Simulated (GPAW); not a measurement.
**Fe2 W1 Fe2 110: parallel and opposed starts**

Aim: find out whether Fe2 W1 Fe2 110 carries moments, and which collinear order costs least.

Program: GPAW 26.7.0. Level of theory: PBE; plane waves with GPAW's PAW setups, scalar-relativistic. Results are calculated unless marked as measured.

### 1. The structure

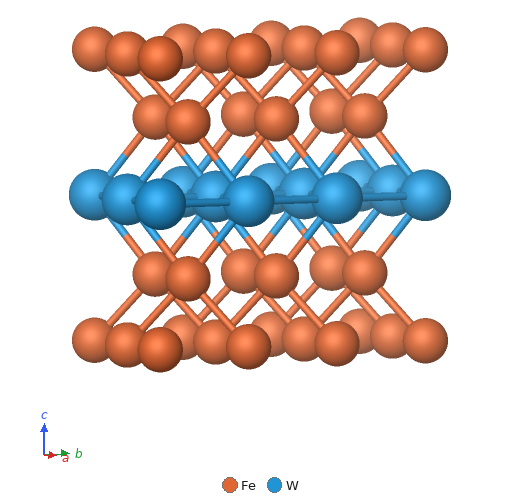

The starting structure, seen from the side, with the c axis up (iron orange, tungsten blue). 2×3×1 cells are drawn. Bonds to atoms that aren't drawn are left out. Some periodic images of atoms are drawn too.

The cell holds 5 atoms: 4 Fe and 1 W. Cell: a = 2.741 Å, b = 2.741 Å, c = 19.235 Å, α = 90.0°, β = 90.0°, γ = 109.5°. ideal sites on the substrate's mesh, layer spacings from atomic volumes, unrelaxed, 12 A of vacuum. Vacuum lies along c.

### 2. Start 1: ferro ++++

The parallel start comes first: it fits the smallest cell, keeps the most symmetry and shows whether parallel moments form.

File order1.py:

```python
import json
import numpy as np
from ase import Atoms
from ase.parallel import paropen, parprint
from gpaw import GPAW

atoms = Atoms(['Fe', 'Fe', 'W', 'Fe', 'Fe'],
    cell=[[1.5825, -2.237993, 0.0],
         [1.5825, 2.237993, 0.0],
         [0.0, 0.0, 19.235382]],
    scaled_positions=[[0.0, 0.0, 0.311925],
         [0.5, 0.5, 0.398531],
         [0.0, 0.0, 0.5],
         [0.5, 0.5, 0.601469],
         [0.0, 0.0, 0.688075]],
    pbc=True,
    magmoms=[2.6, 2.6, 0.0, 2.6, 2.6])
atoms.calc = GPAW(mode={'name': 'pw', 'ecut': 450},
    xc='PBE',
    kpts={'size': (20, 20, 1), 'gamma': True},
    occupations={'name': 'fermi-dirac', 'width': 0.05},
    convergence={'density': 1e-05, 'energy': 1e-05},
    maxiter=200,
    mixer={'name': 'pulay', 'beta': 0.03, 'nmaxold': 8, 'weight': 100},
    symmetry={'tolerance': 1e-4},
    txt='order1.txt')
e = atoms.get_potential_energy(force_consistent=True)
res = {'free_energy': e, 'energy_sigma0': atoms.get_potential_energy(), 'fermi_energy': atoms.calc.get_fermi_level()}
res['moments'] = atoms.get_magnetic_moments().tolist()
res['total'] = atoms.get_magnetic_moment()
parprint('site moments (muB):', np.round(res['moments'], 3))
parprint(f"total moment: {res['total']:.3f} muB")
parprint(f'free energy: {e:.6f} eV')
atoms.calc.write('order1.gpw')
with paropen('results.json', 'w') as f:
    json.dump(res, f)
```

Started as:

```console
> OMP_NUM_THREADS=1 mpirun -n 4 gpaw python order1.py > order1.log
```

Numbers of over 12 decimals in the logs are rounded to 6 here.

What it wrote:

```text
site moments (muB): [ 2.816  2.122 -0.162  2.122  2.816]
total moment: 9.890 muB
free energy: -44.708812 eV

--- order1.txt ---
Input parameters:
  mode=PW(ecut=450),
  convergence={'density': 1e-05, 'energy': 1e-05},
  kpts=MonkhorstPack(size=(20, 20, 1), gamma=True),
  maxiter=200,
  mixer=Pulay(name='pulay', nmaxold=8, beta=0.03, weight=100, sigma=0.015, g_ss=None),
  occupations=Occupations(name='fermi-dirac', width=0.05),
  symmetry=Symmetry(tolerance=0.0001),
  xc=XC(name='PBE')

Diagonalizing LCAO Hamiltonian
Converting LCAO to pw mode

       Fe

           Fe

       W

           Fe

       Fe

Atoms  # Å, Bohr magnetons
|   | symbol |        x |        y |         z |    initial magnetic moments |
|---|--------|----------|----------|-----------|-----------------------------|
| 0 |     Fe | 0.000000 | 0.000000 |  5.999997 | ( 0.0000,  0.0000,  2.6000) |
| 1 |     Fe | 1.582500 | 0.000000 |  7.665896 | ( 0.0000,  0.0000,  2.6000) |
| 2 |      W | 0.000000 | 0.000000 |  9.617691 | ( 0.0000,  0.0000,  0.0000) |
| 3 |     Fe | 1.582500 | 0.000000 | 11.569486 | ( 0.0000,  0.0000,  2.6000) |
| 4 |     Fe | 0.000000 | 0.000000 | 13.235385 | ( 0.0000,  0.0000,  2.6000) |

Unit cell  # Å
| periodic |        x |         y |         z |   lengths |     angles |
|----------|----------|-----------|-----------|-----------|------------|
|      yes | 1.582500 | -2.237993 |  0.000000 |  2.740970 |  90.000000 |
|      yes | 1.582500 |  2.237993 |  0.000000 |  2.740970 |  90.000000 |
|      yes | 0.000000 |  0.000000 | 19.235382 | 19.235382 | 109.471222 |

Number of symmetries: 8

BZ-sampling:
  Number of BZ points: 400
  Number of IBZ points: 111

  Monkhorst-Pack size: [20, 20, 1]
  Monkhorst-Pack shift: [0.025, 0.025, 0.0]

K-points  # in reciprocal-cell coordinates
|     |                                coordinates |     weight |
|-----|--------------------------------------------|------------|
|   0 | ( -0.00000000,  -0.00000000,   0.00000000) | 0.00250000 |
|   1 | (  0.05000000,  -0.05000000,   0.00000000) | 0.00500000 |
|   2 | (  0.05000000,  -0.00000000,   0.00000000) | 0.01000000 |
|   3 | (  0.05000000,   0.05000000,   0.00000000) | 0.00500000 |
|   4 | (  0.10000000,  -0.10000000,   0.00000000) | 0.00500000 |
|   5 | (  0.10000000,  -0.05000000,   0.00000000) | 0.01000000 |
|   6 | (  0.10000000,  -0.00000000,   0.00000000) | 0.01000000 |
|   7 | (  0.10000000,   0.05000000,   0.00000000) | 0.01000000 |
|   8 | (  0.10000000,   0.10000000,   0.00000000) | 0.00500000 |
|   9 | (  0.15000000,  -0.15000000,   0.00000000) | 0.00500000 |
| ... |                                            |            |
| 110 | (  0.50000000,   0.50000000,   0.00000000) | 0.00250000 |

Plane wave coefficients: 2994
Cutoff: 450.000000 eV

Spin-components: 2 (collinear spins)
Bands:           38
Projectors:      30
Spin-degeneracy: 1
Datatype:        complex128

Parallelization:
  kpt:    4
  domain: 1
  band:   1

Density:
  Valence electrons: 46.0
  Components: 2
  Grid points: [14 14 96]
  Charge: 0.0  # |e|

Potential:
  Grid points: [14 14 96]

species:
  Fe:
    name:    Iron
    Z:       26.0
    valence: 8
    core:    18
    charge:  0.0  # [|e|]
    compensation charges:
      type: gauss
      rc: 0.33  # [Å]
      lmax: 2
    cutoffs:
      filter: 2.06  # [Å]
      core: 2.67  # [Å]
    projectors
    | kind |    occ | energy [eV] | rcut [Å] |
    |------|--------|-------------|----------|
    |   4s |  2.000 |      -5.291 |    1.164 |
    |   4p |  0.000 |      -1.326 |    1.058 |
    |   3d |  6.000 |      -7.505 |    1.058 |
    |    s |        |      21.920 |    1.164 |
    |    p |        |      25.885 |    1.058 |
    |    d |        |      19.706 |    1.058 |

    Using partial waves for Fe as LCAO basis

  W:
    name:    Tungsten
    Z:       74.0
    valence: 14
    core:    60
    charge:  0.0  # [|e|]
    compensation charges:
      type: gauss
      rc: 0.40  # [Å]
      lmax: 2
    cutoffs:
      filter: 2.36  # [Å]
      core: 3.02  # [Å]
    projectors
    | kind |    occ | energy [eV] | rcut [Å] |
    |------|--------|-------------|----------|
    |   5s |  2.000 |     -78.830 |    1.344 |
    |   6s |  2.000 |      -5.697 |    1.344 |
    |   5p |  6.000 |     -43.233 |    1.355 |
    |   6p |  0.000 |      -1.367 |    1.355 |
    |   5d |  4.000 |      -4.494 |    1.228 |
    |    d |        |      22.717 |    1.228 |

    Using partial waves for W as LCAO basis

Reference energy: -577249.490055  # eV

eigensolver:
  PPCG
  Converge bands: occupied
  niter=2

density mixing:
  Pulay-Mixer
  Linear mixing parameters: 0.03
  Old densities: 8
  Fourier metric: weight=100, sigma=0.015

occupation numbers:
  Fermi-Dirac:
    width: 0.0500  # eV

poisson solver:
  ecut: 3600.000000  # eV

xc functional:
  name: PBE with 2 nearest neighbor stencil

convergence criteria:
- Maximum integral of absolute [dens]ity change: 1e-05 electrons / valence electron
- Maximum [total energy] change in last 3 cyles: 1e-05 eV / valence electron
- Maximum integral of absolute [eigenst]ate change: 4e-08 eV^2 / valence electron
maximum number of iterations: 200

SCF iterations
|iter     |      energy | eigst |  dens |  magmom |
|---------|-------------|-------|-------|---------|
|iter:   1|       0s |  -46.062121 | +0.27 |       | +10.4167|
|iter:   2|      10s |  -45.536359 | -1.52 | -0.84 | +10.3987|
|iter:   3|      19s |  -45.217472 | -2.30 | -0.94 | +10.3747|
|iter:   4|      28s |  -44.630676 | -1.65 | -0.98 | +10.3070|
|iter:   5|      37s |  -44.407423 | -1.53 | -1.07 | +10.2134|
|iter:   6|      46s |  -44.411089 | -2.55 | -1.22 | +10.2025|
|iter:   7|      55s |  -44.431307 | -2.96 | -1.24 | +10.1625|
|iter:   8|      64s |  -44.602808 | -1.89 | -1.29 |  +9.9886|
|iter:   9|      73s |  -44.607157 | -3.09 | -1.50 |  +9.9897|
|iter:  10|      82s |  -44.649952 | -2.34 | -1.51 |  +9.9212|
[... 24 iterations left out ...]
|iter:  35|     279s |  -44.690305c| -8.28c| -4.48 |  +9.8904|
|iter:  36|     283s |  -44.690305c| -8.72c| -4.48 |  +9.8903|
|iter:  37|     287s |  -44.690304c| -8.59c| -4.53 |  +9.8902|
|iter:  38|     291s |  -44.690304c| -8.41c| -4.60 |  +9.8901|
|iter:  39|     296s |  -44.690304c| -8.76c| -4.76 |  +9.8901|
|iter:  40|     300s |  -44.690304c| -8.79c| -4.82 |  +9.8901|
|iter:  41|     304s |  -44.690304c| -9.00c| -4.88 |  +9.8901|
|iter:  42|     308s |  -44.690304c| -9.09c| -4.93 |  +9.8902|
|iter:  43|     312s |  -44.690304c| -9.48c| -4.99 |  +9.8901|
|iter:  44|     316s |  -44.690304c| -8.56c| -5.02c|  +9.8901|

Converged in 44 steps
Energy contributions relative to reference atoms: (reference = -577249.490055)

Energy contributions:
  Kinetic:          40.784558
  Coulomb:         -36.670618
  Zero:              0.536933
  External:          0.000000
  Xc:              -49.322668
  Entropy:          -0.037017
  Spinorbit:         0.000000
  ----------------------------
  Free energy:     -44.708812
  Extrapolated:    -44.690304

dipole moment: (-27.193281, 0.000000, -0.000360)  # |e|*Ang

Total magnetic moment: (0.000000, 0.000000, 9.890065)

Local magnetic moments
|        x |        y |         z |
|----------|----------|-----------|
| 0.000000 | 0.000000 |  2.816307 |  # Fe   0
| 0.000000 | 0.000000 |  2.121774 |  # Fe   1
| 0.000000 | 0.000000 | -0.161985 |  # W    2
| 0.000000 | 0.000000 |  2.121774 |  # Fe   3
| 0.000000 | 0.000000 |  2.816307 |  # Fe   4

Fermi level: 3.000
Eigenvalues  # (at kpt = [-0.000, -0.000, 0.000])
| band index |      eig [eV] | occ [0-1] |      eig [eV] | occ [0-1] |
|------------|---------------|-----------|---------------|-----------|
|          0 |       -70.728 |     1.000 |       -70.800 |     1.000 |
|        ... |               |           |               |           |
|         16 |         0.700 |     1.000 |         2.792 |     0.984 |
|         17 |         0.951 |     1.000 |         2.865 |     0.937 |
|         18 |         1.070 |     1.000 |         3.148 |     0.050 |
|         19 |         1.100 |     1.000 |         3.350 |     0.001 |
|         20 |         1.101 |     1.000 |         3.783 |     0.000 |
|         21 |         1.436 |     1.000 |         3.806 |     0.000 |
|         22 |         1.466 |     1.000 |         3.849 |     0.000 |
|         23 |         1.480 |     1.000 |         3.939 |     0.000 |
|         24 |         1.529 |     1.000 |         4.011 |     0.000 |
|         25 |         1.566 |     1.000 |         4.309 |     0.000 |
|         26 |         1.920 |     1.000 |         4.317 |     0.000 |
|         27 |         1.944 |     1.000 |         4.352 |     0.000 |
|         28 |         2.388 |     1.000 |         4.375 |     0.000 |
|         29 |         2.527 |     1.000 |         4.537 |     0.000 |
|         30 |         3.961 |     0.000 |         4.729 |     0.000 |
|         31 |         4.910 |     0.000 |         5.545 |     0.000 |
|        ... |               |           |               |           |
|         37 |         9.557 |     0.000 |         9.830 |     0.000 |

No gap
No difference between direct/indirect transitions
```

The job ended after 5.5 min (4 MPI ranks of Arm Neoverse V1, shared host; peak memory 1.2 GiB; 22 min of CPU time).

Spin moment in the augmentation sphere by atom:

```tsv
atom	spin moment in the augmentation sphere (μB)
Fe1	2.82
Fe2	2.12
W3	-0.16
Fe4	2.12
Fe5	2.82
```

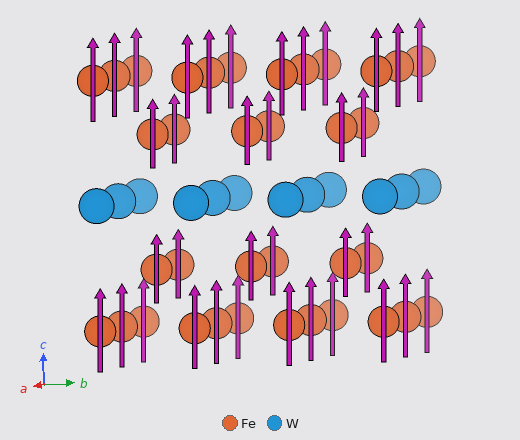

Spin moment in the augmentation sphere as arrows, the longest 2.82 μB. Up and down stand for the sign. Arrows give size and sign along the axis of quantisation, drawn up and down the page. 2×3×1 cells are drawn. Some periodic images of atoms are drawn too.

Read from the output:

```yaml
magnetization: 9.890 μB
final_state: ferromagnetic
```

After 44 cycles the largest moment stands at 2.82 μB.

### 3. Run 2 (antiferro ++--)

Reversing part of the moments tests the sign of the couplings between them.

order2.py is the script of step 2 with these lines changed:

```diff
@@ -16,3 +16,3 @@
     pbc=True,
-    magmoms=[2.6, 2.6, 0.0, 2.6, 2.6])
+    magmoms=[2.6, 2.6, 0.0, -2.6, -2.6])
 atoms.calc = GPAW(mode={'name': 'pw', 'ecut': 450},
@@ -25,3 +25,3 @@
     symmetry={'tolerance': 1e-4},
-    txt='order1.txt')
+    txt='order2.txt')
 e = atoms.get_potential_energy(force_consistent=True)
@@ -33,3 +33,3 @@
 parprint(f'free energy: {e:.6f} eV')
-atoms.calc.write('order1.gpw')
+atoms.calc.write('order2.gpw')
 with paropen('results.json', 'w') as f:
```

Started as:

```console
> OMP_NUM_THREADS=1 mpirun -n 4 gpaw python order2.py > order2.log
```

What it wrote:

```text
site moments (muB): [ 2.796  2.078 -0.    -2.078 -2.796]
total moment: 0.000 muB
free energy: -44.664459 eV

--- order2.txt ---
Input parameters:
  mode=PW(ecut=450),
  convergence={'density': 1e-05, 'energy': 1e-05},
  kpts=MonkhorstPack(size=(20, 20, 1), gamma=True),
  maxiter=200,
  mixer=Pulay(name='pulay', nmaxold=8, beta=0.03, weight=100, sigma=0.015, g_ss=None),
  occupations=Occupations(name='fermi-dirac', width=0.05),
  symmetry=Symmetry(tolerance=0.0001),
  xc=XC(name='PBE')

Diagonalizing LCAO Hamiltonian
Converting LCAO to pw mode

       Fe

           Fe

       W

           Fe

       Fe

Atoms  # Å, Bohr magnetons
|   | symbol |        x |        y |         z |    initial magnetic moments |
|---|--------|----------|----------|-----------|-----------------------------|
| 0 |     Fe | 0.000000 | 0.000000 |  5.999997 | ( 0.0000,  0.0000,  2.6000) |
| 1 |     Fe | 1.582500 | 0.000000 |  7.665896 | ( 0.0000,  0.0000,  2.6000) |
| 2 |      W | 0.000000 | 0.000000 |  9.617691 | ( 0.0000,  0.0000,  0.0000) |
| 3 |     Fe | 1.582500 | 0.000000 | 11.569486 | ( 0.0000,  0.0000, -2.6000) |
| 4 |     Fe | 0.000000 | 0.000000 | 13.235385 | ( 0.0000,  0.0000, -2.6000) |

Unit cell  # Å
| periodic |        x |         y |         z |   lengths |     angles |
|----------|----------|-----------|-----------|-----------|------------|
|      yes | 1.582500 | -2.237993 |  0.000000 |  2.740970 |  90.000000 |
|      yes | 1.582500 |  2.237993 |  0.000000 |  2.740970 |  90.000000 |
|      yes | 0.000000 |  0.000000 | 19.235382 | 19.235382 | 109.471222 |

Number of symmetries: 4

BZ-sampling:
  Number of BZ points: 400
  Number of IBZ points: 111

  Monkhorst-Pack size: [20, 20, 1]
  Monkhorst-Pack shift: [0.025, 0.025, 0.0]

Plane wave coefficients: 2994
Cutoff: 450.000000 eV

Spin-components: 2 (collinear spins)
Bands:           32
Projectors:      30
Spin-degeneracy: 1
Datatype:        complex128

Parallelization:
  kpt:    4
  domain: 1
  band:   1

Density:
  Valence electrons: 46.0
  Components: 2
  Grid points: [14 14 96]
  Charge: 0.0  # |e|

Potential:
  Grid points: [14 14 96]

[... setups left out ...]
Reference energy: -577249.490055  # eV

eigensolver:
  PPCG
  Converge bands: occupied
  niter=2

density mixing:
  Pulay-Mixer
  Linear mixing parameters: 0.03
  Old densities: 8
  Fourier metric: weight=100, sigma=0.015

occupation numbers:
  Fermi-Dirac:
    width: 0.0500  # eV

poisson solver:
  ecut: 3600.000000  # eV

xc functional:
  name: PBE with 2 nearest neighbor stencil

convergence criteria:
- Maximum integral of absolute [dens]ity change: 1e-05 electrons / valence electron
- Maximum [total energy] change in last 3 cyles: 1e-05 eV / valence electron
- Maximum integral of absolute [eigenst]ate change: 4e-08 eV^2 / valence electron
maximum number of iterations: 200

SCF iterations
|iter     |      energy | eigst |  dens |  magmom |
|---------|-------------|-------|-------|---------|
|iter:   1|       0s |  -46.068488 | +0.29 |       |  +0.0000|
|iter:   2|       8s |  -45.524881 | -1.38 | -0.84 |  -0.0000|
|iter:   3|      15s |  -45.203795 | -1.98 | -0.95 |  +0.0000|
|iter:   4|      23s |  -44.599376 | -1.20 | -0.98 |  -0.0000|
|iter:   5|      31s |  -44.368467 | -1.25 | -1.08 |  +0.0000|
|iter:   6|      38s |  -44.371904 | -2.60 | -1.24 |  +0.0000|
|iter:   7|      46s |  -44.372458 | -3.21 | -1.24 |  -0.0000|
|iter:   8|      54s |  -44.522208 | -1.43 | -1.22 |  -0.0000|
|iter:   9|      61s |  -44.532050 | -2.62 | -1.46 |  +0.0000|
|iter:  10|      69s |  -44.602605 | -2.17 | -1.52 |  -0.0002|
[... 33 iterations left out ...]
|iter:  44|     284s |  -44.643783c| -7.61c| -4.45 |  +0.0000|
|iter:  45|     287s |  -44.643783c| -7.80c| -4.72 |  +0.0000|
|iter:  46|     291s |  -44.643783c| -8.52c| -4.71 |  +0.0000|
|iter:  47|     294s |  -44.643783c| -8.75c| -4.74 |  +0.0000|
|iter:  48|     298s |  -44.643783c| -8.81c| -4.75 |  +0.0000|
|iter:  49|     301s |  -44.643782c| -8.07c| -4.72 |  -0.0000|
|iter:  50|     304s |  -44.643782c| -8.84c| -4.82 |  -0.0000|
|iter:  51|     308s |  -44.643782c| -8.69c| -4.82 |  +0.0000|
|iter:  52|     311s |  -44.643782c| -8.56c| -4.93 |  +0.0000|
|iter:  53|     315s |  -44.643782c| -8.68c| -5.07c|  +0.0000|

Converged in 53 steps
Energy contributions relative to reference atoms: (reference = -577249.490055)

Energy contributions:
  Kinetic:          39.783967
  Coulomb:         -35.883981
  Zero:              0.541031
  External:          0.000000
  Xc:              -49.064122
  Entropy:          -0.041354
  Spinorbit:         0.000000
  ----------------------------
  Free energy:     -44.664459
  Extrapolated:    -44.643782

dipole moment: (-27.196149, -0.000000, -0.000362)  # |e|*Ang

Total magnetic moment: (0.000000, 0.000000, 0.000000)

Local magnetic moments
|        x |        y |         z |
|----------|----------|-----------|
| 0.000000 | 0.000000 |  2.795503 |  # Fe   0
| 0.000000 | 0.000000 |  2.078493 |  # Fe   1
| 0.000000 | 0.000000 | -0.000000 |  # W    2
| 0.000000 | 0.000000 | -2.078493 |  # Fe   3
| 0.000000 | 0.000000 | -2.795503 |  # Fe   4

Fermi level: 2.998
Eigenvalues  # (at kpt = [-0.000, -0.000, 0.000])
| band index |      eig [eV] | occ [0-1] |      eig [eV] | occ [0-1] |
|------------|---------------|-----------|---------------|-----------|
|          0 |       -70.809 |     1.000 |       -70.809 |     1.000 |
|        ... |               |           |               |           |
|         16 |         1.453 |     1.000 |         1.453 |     1.000 |
|         17 |         1.598 |     1.000 |         1.598 |     1.000 |
|         18 |         1.602 |     1.000 |         1.602 |     1.000 |
|         19 |         1.859 |     1.000 |         1.859 |     1.000 |
|         20 |         1.921 |     1.000 |         1.921 |     1.000 |
|         21 |         2.334 |     1.000 |         2.334 |     1.000 |
|         22 |         2.611 |     1.000 |         2.611 |     1.000 |
|         23 |         2.830 |     0.966 |         2.830 |     0.966 |
|         24 |         3.221 |     0.011 |         3.221 |     0.011 |
|         25 |         3.794 |     0.000 |         3.794 |     0.000 |
|         26 |         3.982 |     0.000 |         3.982 |     0.000 |
|         27 |         4.181 |     0.000 |         4.181 |     0.000 |
|         28 |         4.202 |     0.000 |         4.202 |     0.000 |
|         29 |         4.286 |     0.000 |         4.286 |     0.000 |
|         30 |         4.337 |     0.000 |         4.337 |     0.000 |
|         31 |         5.133 |     0.000 |         5.133 |     0.000 |

No gap
No difference between direct/indirect transitions
```

The job ended after 5.5 min (4 MPI ranks; peak memory 1.2 GiB).

Spin moment in the augmentation sphere by atom:

```tsv
atom	spin moment in the augmentation sphere (μB)
Fe1	2.80
Fe2	2.08
W3	0.00
Fe4	-2.08
Fe5	-2.80
```

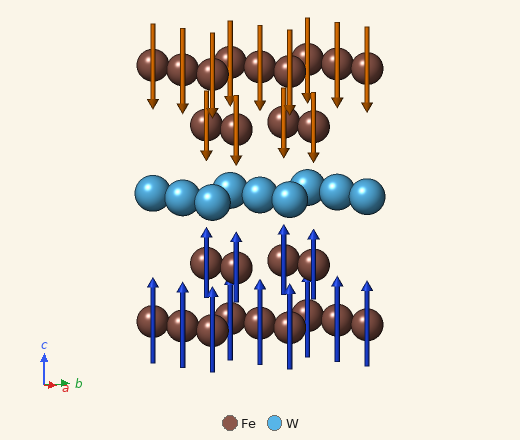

Spin moment in the augmentation sphere as arrows, the longest 2.80 μB. Up and down stand for the sign. Arrows give size and sign along the axis of quantisation, drawn up and down the page. The two directions have two colours. 2×2×1 cells are drawn. Some periodic images of atoms are drawn too.

Read from the output:

* magnetization: 0 μB
* final state: antiferromagnetic

It lies 11.1 meV a seeded atom over the first start, and its largest moment is 2.80 μB against 2.82 μB.

### 4. The states side by side

These are free energies at a smearing of 0.05 eV, so its entropy term is in the differences. They are divided by the number of seeded atoms, so that cells of unlike size compare.

Orders:

```tsv
start	final state	typed order kept	energy over the lowest (meV a seeded atom)	largest site moment (μB)	net moment (μB a primitive cell)	mesh matched	CPU time (s)
ferro ++++	ferromagnetic	yes	0	2.816	9.89	yes	1327
antiferro ++--	antiferromagnetic	yes	11.09	2.796	0	yes	1320
```

### 5. Summary of results

| Item | Value |
| --- | --- |
| lowest state found | ferromagnetic (typed ferro ++++) |
| largest site moment | 2.82 μB |
| next state | antiferromagnetic, 11.1 meV a seeded atom higher |

What this shows: The lowest state found is ferromagnetic, reached from the start ferro ++++, with moments up to 2.82 μB. The next state costs 11 meV a seeded atom. This is the lowest of 2 finished starts, no proof of the ground state.

[Logs and program files are shortened in this print: banners, set-up blocks, solver, clock and traceback lines can be left out without a mark of their own.]

[Logs are printed without paths, hosts, clocks, repeated set-up lines and the standing remarks that a program may print on its own settings, such as how far it seeks lower states.]

[Hosts, paths, dates, database ids (printed as entryN), source tags and the programs' standing remarks are cut or masked in the printed files.]

[Where a cell is said to come from a database of computed structures, the database is the Materials Project.]
